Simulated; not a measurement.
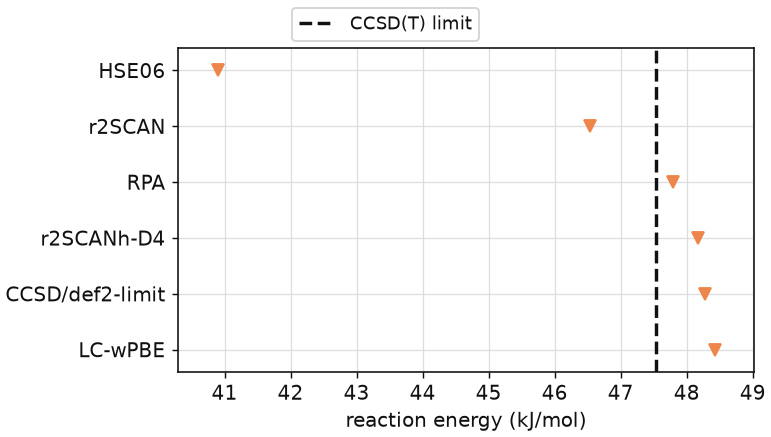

Electronic reaction energy of C₂H₂BrF₃ (FC(F)(F)CBr) + HCl (Cl) → CH₂BrCl (ClCBr) + CHF₃ (FC(F)F) (SMILES in brackets) at several levels (functionals in def2-TZVPP unless a basis is named), isolated molecules at PBE0-D4 triple-zeta geometries, minima by their frequencies, no zero-point or thermal terms. The line is frozen-core CCSD(T) at the basis limit (MP2 extrapolated from triple and quadruple zeta, plus CCSD(T) less MP2 in a smaller set). RPA holds a correlation term that converges slowly with the basis, so part of the distance to the limit is basis error. No dispersion term is added to HSE06, r2SCAN and LC-wPBE.

> What range do the values span, the line included?

From 40.9 kJ/mol (HSE06) to 48.4 kJ/mol (LC-wPBE).

> Give the values.

```
          level  kJ/mol  less CCSD(T) limit
          HSE06    40.9                −6.6
         r2SCAN    46.5                −1.0
            RPA    47.8                 0.2
     r2SCANh-D4    48.2                 0.6
CCSD/def2-limit    48.3                 0.7
        LC-wPBE    48.4                 0.9
  CCSD(T) limit    47.5                 0.0
```

Caveats: no scalar relativity up to krypton; outer-core shells are correlated without core-valence functions, which makes the correlated values less sure.
